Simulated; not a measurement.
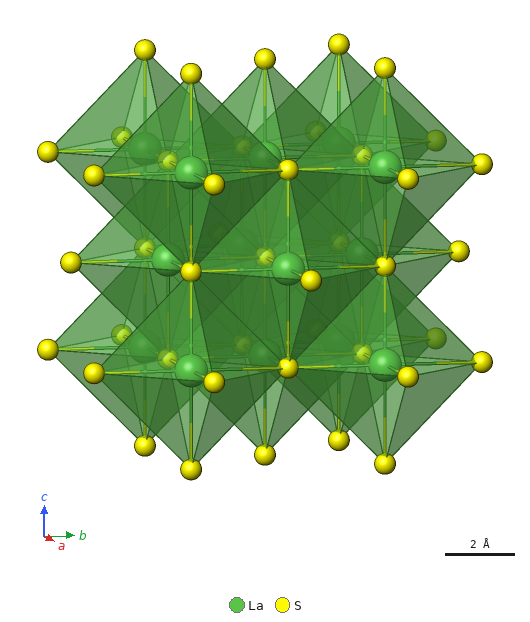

Fig. 1: The structure (polyhedral view of the cell 4 times as large as that of the calculation, set on its symmetry axes, seen slightly off an axis; polyhedra are completed across the faces of the cell). An atom can appear more than once, as a periodic image.

**Run report: LaS, single-point calculation**

- system: LaS (Fm-3m, 2 atoms in the cell)
- method: DFT, PBEsol, all-electron LAPW, no spin polarisation

### What the program printed
```
La: projections on atomic orbitals take those of the free atom 1s2 2s2 2p6 3s2 3p6 3d10 4s2 4p6 4d10 4f0 5s2 5p6 5d1 6s2, of charge +0.00 (hamiltonian.pseudopotentials.projection_atoms)
S: projections on atomic orbitals take those of the free atom 1s2 2s2 2p6 3s2 3p4, of charge +0.00 (hamiltonian.pseudopotentials.projection_atoms)
LAPW: plane waves up to 6.959 Å⁻¹, error target 5.0e-4 eV per atom; small_component_spin mean_spin; S in spheres of 1.341 Å, 14 of its electrons in bands, Dirac shells []; La in spheres of 1.561 Å, 29 of its electrons in bands, Dirac shells [] (how accurate: hamiltonian.pseudopotentials.lapw.basis_error, Limitations)
Engine: dft, aarch64-unknown-linux-gnu
Pseudopotentials: kind: all_electron
Pseudopotential: La, LAPW, valence charge 29, lapw/all_electron/scalar/gaussian/La, Koelling and Harmon's equation, gaussian nucleus
Pseudopotential: S, LAPW, valence charge 14, lapw/all_electron/scalar/gaussian/S, Koelling and Harmon's equation, gaussian nucleus
Functional definition: PBEsol
  exchange = pbesol_x
  correlation = pbesol_c
Crystal: 2 atoms, lattice volume = 48.898 Å³
Basis set: ecut = 184.53003454823397 eV, 283 PW (Γ), exchange–correlation at level 2
Bands: 26, of which v1, the nominal top of the filled ones, is band 22 counted from 1 (21 counted from 0)
Symmetry: 48 space group operations
Space group: Fm-3m (ITA 225), of the structure as read, at distance tolerance 3.7e-5 Å
k-points: 35 of 729
Non-local potential: La, projectors of the file, none
Non-local potential: S, projectors of the file, none
Initial density: superposition of atomic densities (chi_scale 0.1, normalization cell, long waves kept (reshape's long-wave potential 0.00 eV rms))
Initial wavefunctions: plane waves of lowest kinetic energy (no species holds an atomic orbital)
Functional: x = pbesol(κ = 0.804, μ = 0.12345679012345678), c = pbesol(β = 0.046)
iter 1 solved again at ethr=1.01e-3 eV; its pass at ethr=1.00e-1 eV (dr2=4.34e-1 eV) is discarded
SCF iter   1: F=—  HF=-241869.555074 eV  |F-HF|=—  |Δ(HF+E_count)|=         —  Δρ=2.09e-2  dr2=4.34e-1  ethr=1.01e-3  ⟨swp⟩=2.0  Hψ=5959  notcnv=0
preconditioner: auto → none  [insulator: Δε(μ)=0.091 eV  Ē_g=11.840 eV  σ=0.001 eV  W_gap=0.69  n_scr=14 (ndim 8)  ℏωp=20.6 eV  f_vac=0.000  D(μ)=14.15/eV (n_scr^D=330)  ε∞_Penn≈4.0]
iter 2 solved again at ethr=2.56e-5 eV; its pass at ethr=1.01e-3 eV (dr2=1.10e-2 eV) is discarded
SCF iter   2: F=—  HF=-241869.433646 eV  |F-HF|=—  |Δ(HF+E_count)|=   1.21e-1  Δρ=4.54e-3  dr2=1.10e-2  ethr=2.56e-5  ⟨swp⟩=2.9  Hψ=5212  notcnv=0
SCF iter   3: F=—  HF=-241869.417780 eV  |F-HF|=—  |Δ(HF+E_count)|=   1.59e-2  Δρ=3.68e-3  dr2=1.28e-2  ethr=2.56e-5  ⟨swp⟩=3.8  Hψ=3325  notcnv=0
SCF iter   4: F=—  HF=-241869.416413 eV  |F-HF|=—  |Δ(HF+E_count)|=         —  Δρ=1.65e-3  dr2=2.42e-3  ethr=2.56e-5  ⟨swp⟩=2.9  Hψ=3076  notcnv=0
the basis was enlarged: its passes take 207.2 KiB over the memory plan, 1 of 1 planned eigensolver slots
SCF iter   5: F=—  HF=-241869.416005 eV  |F-HF|=—  |Δ(HF+E_count)|=   4.08e-4  Δρ=3.52e-4  dr2=1.02e-4  ethr=5.63e-6  ⟨swp⟩=2.5  Hψ=3034  notcnv=0
SCF iter   6: F=—  HF=-241869.416001 eV  |F-HF|=—  |Δ(HF+E_count)|=   3.38e-6  Δρ=4.21e-5  dr2=1.28e-6  ethr=2.37e-7  ⟨swp⟩=2.9  Hψ=3058  notcnv=0
SCF iter   7: F=-241869.415997 eV  HF=-241869.415997 eV  |F-HF|=4.83e-9  |Δ(HF+E_count)|=   4.17e-6  Δρ=3.02e-6  dr2=4.49e-9  ethr=2.97e-9  ⟨swp⟩=2.1  Hψ=2856  notcnv=0
SCF 1 converged in 7 iterations: F = -241869.415997 eV  dr2 = 4.49e-9
NSCF: frozen V_eff on 99 k-points
SCF converged after 7 iterations
Free energy (F): -241869.415997 eV
Harris-Foulkes:  -241869.415997 eV  (|F-HF|=4.83e-9)
Internal energy: -241869.415940 eV  (E = F + TS)
E sigma→0 (E₀):  -241869.415969 eV
Entropy (-TS):   -0.000057 eV (-0.029 meV/atom)
Fermi energy:    14.464418 eV
--- Per-component energies (eV) ---
  E_band       = -3556.656238
  E_kinetic    = 257608.875357
  E_xc         = -6143.550258
  E_electrostatic = -493334.741039  (all electrons and nuclei)
  E_smearing   = -0.000057  (= −TS)
  E_closure    = 0.000000  (closes the sum)
  E_atoms      = -241855.256144  (free atoms, spherical and without spin; not in F)
  Σ components = -241869.415997   (vs F -241869.415997, Δ=0.00e0)
  Basis errors (estimates in eV, not in F): energy 2.0e-4 per atom: plane waves 1.8e-4 (1.0e-4 summed), levels above the bands 0.0e0, relativity 1.2e-8, radial functions 2.0e-5, core shells 1.6e-11; eigenvalues (radial functions only) 5.4e-7; not estimated: angular momenta, meshes, grids; target (lapw.basis_error) 5.0e-4; muffin-tin radii S 1.341 Å, La 1.561 Å
--- Forces (eV/Å), atoms counted from 1 ---
  atom   1  La     0.00000000    -0.00000000    -0.00000000
  atom   2  S      0.00000000    -0.00000000    -0.00000000
  max |Σ_I F_I| component: 2.95e-30 eV/Å
--- Stress (GPa, compression-positive) ---
        0.032724      -0.000000      -0.000000
       -0.000000       0.032724       0.000000
       -0.000000       0.000000       0.032724
  P = ⅓ Tr σ = 0.0327 GPa (0.327 kbar)
--- Band table (eV; the first three rows and the last of 35) ---
  k-point 0: bands = ["-244.5800", "-191.4221", "-178.2724", "-178.2724", "-178.2724", "-136.4731", "-136.4731", "-136.4731", "-82.4306", "-82.4306", "-82.4306", "-82.4297", "-82.4297", "-18.3731", "-1.8615", "-1.8615", "-1.8615", "0.6537", "11.3254", "11.3254", "11.3254", "14.7207", "14.7207", "14.7207", "15.7285", "15.7285"]
  k-point 1: bands = ["-244.5800", "-191.4221", "-178.2724", "-178.2724", "-178.2724", "-136.4731", "-136.4731", "-136.4731", "-82.4306", "-82.4306", "-82.4306", "-82.4297", "-82.4297", "-18.3629", "-2.0940", "-1.8690", "-1.8690", "0.9166", "10.8966", "11.0614", "11.0614", "14.6628", "14.9028", "14.9028", "16.0105", "16.0105"]
  k-point 2: bands = ["-244.5800", "-191.4221", "-178.2724", "-178.2724", "-178.2724", "-136.4731", "-136.4731", "-136.4731", "-82.4306", "-82.4306", "-82.4306", "-82.4297", "-82.4297", "-18.3370", "-2.5556", "-1.8876", "-1.8876", "1.4604", "10.0362", "10.5314", "10.5314", "14.7371", "15.3669", "15.3669", "16.3413", "16.3413"]
  k-point 34: bands = ["-244.5800", "-191.4221", "-178.2724", "-178.2724", "-178.2724", "-136.4731", "-136.4731", "-136.4731", "-82.4306", "-82.4306", "-82.4306", "-82.4297", "-82.4297", "-18.2597", "-2.6049", "-2.3579", "-2.2710", "1.4285", "9.7981", "10.7190", "10.8629", "14.6812", "15.4096", "16.3675", "16.3788", "16.4560"]
--- Löwdin populations: 2 sites ---
  site symbol       q [e]
     0     La     56.7882
     1      S     16.1508
  spilling = 0.000836 (of n_electrons = 73.000000)
```

The run was set up as follows.

### The input
```yaml
crystal:
  lattice:
    - [0.0, 2.9023730984, 2.9023730984]
    - [2.9023730984, 0.0, 2.9023730984]
    - [2.9023730984, 2.9023730984, 0.0]
  atoms:
    - { symbol: La, position: [0.0, 0.0, 0.0] }
    - { symbol: S, position: [0.5, 0.5, 0.5] }
kpoints:
  mp_grid: { grid: [9, 9, 9] }
  band_path:
    path:
      - [0.0, 0.0, 0.0]
      - [0.5, 0.0, 0.5]
      - [0.625, 0.25, 0.625]
      - [0.375, 0.375, 0.75]
      - [0.0, 0.0, 0.0]
      - [0.5, 0.5, 0.5]
      - [0.5, 0.25, 0.75]
      - [0.5, 0.0, 0.5]
    npoints: 14
scf:
  occupations: { method: fermi_dirac, width: 0.001 }
hamiltonian:
  xc: pbesol
  pseudopotentials: { kind: all_electron, lapw: { basis_error: 0.0005 } }
output:
  forces: true
  stress: true
  eigenvalues: true
  populations: true
```

Launch command:
```bash
dft run input.yaml --threads 1 --pin off --max-ram 2048MiB --backend cpu --events-out ev --progress --plain --runs-dir out
```

### Results in brief

- outcome: converged
- space group (tolerance 0.01 Å): Fm-3m (225)
- electrons in bands (core shells apart): 43
- free energy: −241869.4160 eV
- Fermi energy: 14.464 eV
- pressure: 0.03 GPa
- largest force (length of the vector): under 0.001 eV/Å
- hardware: 1 thread of Arm Neoverse V1, 24 GiB of memory available, shared host
- wall time: 16 s
- peak memory: 0.3 GiB

### Remarks

Settings chosen away from the usual ones: scf.occupations.method = "fermi_dirac", scf.occupations.width = 0.001, hamiltonian.xc = "pbesol". The cell holds an odd number of electrons but the run has no spin polarisation, so a band is left half filled.
